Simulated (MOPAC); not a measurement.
# AM1 run of CH4BNO2 (SMILES NB1OCO1)

What is the vertical ionisation energy of CH4BNO2 at AM1? 

The calculation is run with MOPAC 23.2.5.

2 further runs of the same task are left out: 2 set aside as unsound or not needed.

### Step 1. The molecule

CH4BNO2 has 9 atoms, charge 0, and is taken as a singlet. SMILES: `NB1OCO1`. The shape was relaxed beforehand at AM1.

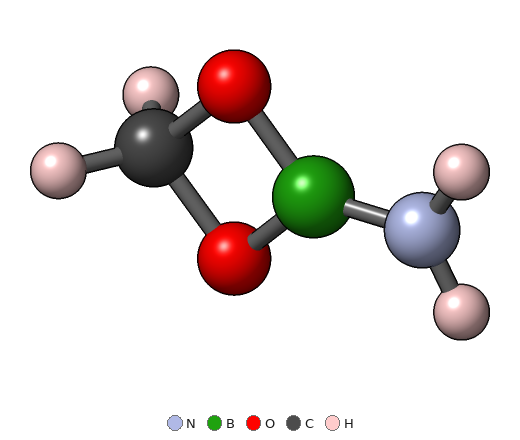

Viewed from a chosen angle; nitrogen light blue, boron green, oxygen red, carbon dark grey, hydrogen pink.

### Step 2. Vibrational wavenumbers at AM1

Contents of ch4bno2.mop:

```
AM1 FORCE THERMO(200,600,200) THREADS=1 AUX(PRECISION=6)
CH4BNO2

N -0.030565 1 1.194786 1 -1.319072 1
B -0.000729 1 0.294434 1 -0.327925 1
O 0.430269 1 -1.070982 1 -0.258193 1
C 0.043832 1 -1.029932 1 1.131301 1
O -0.387681 1 0.344503 1 1.051506 1
H -0.375986 1 2.096516 1 -1.145867 1
H 0.289390 1 0.945063 1 -2.212205 1
H -0.801731 1 -1.720093 1 1.349146 1
H 0.916924 1 -1.153842 1 1.810428 1
```

On the command line:

```
$ mopac ch4bno2.mop
```

ch4bno2.out:

```text
MOPAC v23.2.5
AM1 CALCULATION RESULTS
[...]
           Empirical Formula: C H4 N O2 B  =     9 atoms
      MOLECULAR POINT GROUP   :   C2v
[...]
 DIPOLE           X         Y         Z       TOTAL
 POINT-CHG.    -0.997    -0.000    -0.004     0.997
 HYBRID        -0.384     0.000    -0.004     0.384
 SUM           -1.381     0.000    -0.008     1.381
          GRADIENT NORM =   0.07185
[...]
          ZERO POINT ENERGY      42.835 KCAL/MOL
[...]
 FREQUENCY           189.05         C 4 -- O 5         +21.0% (297.7%)      0.0%
[...]
 FREQUENCY           338.03         N 1 -- H 7         +37.7% ( 82.0%)      0.0%
[...]
 FREQUENCY          3103.57         C 4 -- H 8         +48.5% ( 72.2%)     98.3%
[...]
 FREQUENCY          3137.87         C 4 -- H 9         +49.2% ( 69.6%)     96.3%
[...]
 FREQUENCY          3576.11         N 1 -- H 7         +49.5% ( 72.1%)     98.0%
[...]
 FREQUENCY          3590.11         N 1 -- H 6         +49.8% ( 69.6%)     97.1%
[...]
   TEMP. (K)   PARTITION FUNCTION   H.O.F.    ENTHALPY  HEAT CAPACITY ENTROPY
                                   KCAL/MOL   CAL/MOLE    CAL/K/MOL  CAL/K/MOL
 298.00  VIB.     0.3205D+01                  1275.5162    10.5256     6.5951
         ROT.     0.2857D+05                   888.2803     2.9808    23.3695
         INT.     0.9157D+05                  2163.7965    13.5064    29.9646
         TRA.     0.6012D+27                  1480.4672     4.9680    38.7719
         TOT.                     -138.981    3644.2637    18.4744    68.7365
 200.00  VIB.     0.1685D+01                   457.0417     6.2021     3.3218
         ROT.     0.1571D+05                   596.1613     2.9808    22.1809
[...]
           FORCE CONSTANT IN CARTESIAN COORDINATES (Millidynes/A)
    ATOM   CHEMICAL       X               Y               Z
   NUMBER   SYMBOL  FORCE CONSTANT  FORCE CONSTANT  FORCE CONSTANT
      1       N       13.425868       11.772428        0.297301
      2       B       13.363272        5.532036        1.776445
      3       O        5.588172        9.545054        0.953603
      4       C       10.359682        7.105883        8.399670
      5       O        5.588566        9.544659        0.953603
      6       H        2.503516        5.626129        0.089313
      7       H        2.502298        5.627345        0.089314
      8       H        2.326297        0.770807        3.923362
      9       H        2.323010        0.770806        3.926649
[...]
 * JOB ENDED NORMALLY *
[...]
```

It took 0.1 s on 1 thread of Arm Neoverse N1, shared host.

### Step 3. The doublet cation: a single-point energy at AM1

Contents of job.mop:

```
AM1 DISP UHF CHARGE=1 1SCF THREADS=1 AUX(PRECISION=6)
CH4BNO2, AM1

N     -0.030565 1     1.194786 1    -1.319072 1
B     -0.000729 1     0.294434 1    -0.327925 1
O      0.430269 1    -1.070982 1    -0.258193 1
C      0.043832 1    -1.029932 1     1.131301 1
O     -0.387681 1     0.344503 1     1.051506 1
H     -0.375986 1     2.096516 1    -1.145867 1
H      0.289390 1     0.945063 1    -2.212205 1
H     -0.801731 1    -1.720093 1     1.349146 1
H      0.916924 1    -1.153842 1     1.810428 1
```

On the command line:

```
$ mopac job.mop
```

job.out:

```text
MOPAC v23.2.5
AM1 CALCULATION RESULTS
[...]
           Empirical Formula: C H4 N O2 B  =     9 atoms
      MOLECULAR POINT GROUP   :   C2v
[...]
     SCF FIELD WAS ACHIEVED
[...]
                              SUM =         96.64857 KCAL/MOL = FINAL HEAT OF FORMATION
          TOTAL ENERGY            =      -1092.93249 EV
          ELECTRONIC ENERGY       =      -3215.59621 EV
          CORE-CORE REPULSION     =       2122.66372 EV
          COSMO AREA              =        100.28 SQUARE ANGSTROMS
          COSMO VOLUME            =         82.93 CUBIC ANGSTROMS
          IONIZATION POTENTIAL    =         16.998779 EV
          ALPHA SOMO LUMO (EV)    =        -17.211 -5.165
          BETA  SOMO LUMO (EV)    =        -16.999 -9.790
          NO. OF ALPHA ELECTRONS  =         14
          NO. OF BETA  ELECTRONS  =         13
          MOLECULAR WEIGHT        =         72.8581         POINT GROUP:  C2v
[...]
                             CARTESIAN COORDINATES
   1    N       -0.030565000     1.194786000    -1.319072000
   2    B       -0.000729000     0.294434000    -0.327925000
   3    O        0.430269000    -1.070982000    -0.258193000
   4    C        0.043832000    -1.029932000     1.131301000
   5    O       -0.387681000     0.344503000     1.051506000
   6    H       -0.375986000     2.096516000    -1.145867000
   7    H        0.289390000     0.945063000    -2.212205000
   8    H       -0.801731000    -1.720093000     1.349146000
   9    H        0.916924000    -1.153842000     1.810428000
           Empirical Formula: C H4 N O2 B  =     9 atoms
      MOLECULAR POINT GROUP   :   C2v
[...]
              NET ATOMIC CHARGES AND DIPOLE CONTRIBUTIONS
  ATOM NO.   TYPE          CHARGE      No. of ELECS.   s-Pop       p-Pop
    1          N           0.040066        4.9599     1.44674     3.51319
    2          B           0.203852        2.7961     1.08615     1.71000
    3          O          -0.178045        6.1780     1.89198     4.28607
    4          C           0.093344        3.9067     1.27025     2.63641
    5          O          -0.178094        6.1781     1.89198     4.28612
    6          H           0.298820        0.7012     0.70118
    7          H           0.298827        0.7012     0.70117
    8          H           0.210579        0.7894     0.78942
    9          H           0.210652        0.7893     0.78935
 DIPOLE           X         Y         Z       TOTAL
 POINT-CHG.    -0.084     2.394    -2.638     3.563
 HYBRID        -0.015     0.403    -0.445     0.601
 SUM           -0.098     2.797    -3.083     4.164
[...]
                    (S**2)  =    0.778587
[...]
 * JOB ENDED NORMALLY *
[...]
```

Run time: 0.04 s. Hardware: 1 thread of Arm Neoverse N1, shared host.

### Step 4. What came out

Level: AM1.

| quantity | value |
| --- | --- |
| run 2, AM1: heat of formation | -139.0 kcal/mol |
| run 2, AM1: lowest harmonic wavenumber | 189 cm⁻¹ |
| run 2, AM1: highest harmonic wavenumber | 3590 cm⁻¹ |
| run 2, AM1: zero-point energy | 179.2 kJ/mol |
| doublet cation: total energy | -40.16453 Eh |
| doublet cation: HOMO energy (over α and β) | -17.00 eV |
| doublet cation: LUMO energy (over α and β) | -9.79 eV |
| doublet cation: heat of formation | 96.6 kcal/mol |
| doublet cation: ⟨S²⟩ | 0.779 |
| vertical ionisation energy (to the doublet cation) | 10.218 eV |

What this shows: Removing an electron at fixed nuclei costs 10.22 eV (986 kJ/mol). All 21 modes (run 2, AM1) are real, so the shape is a minimum at this level.
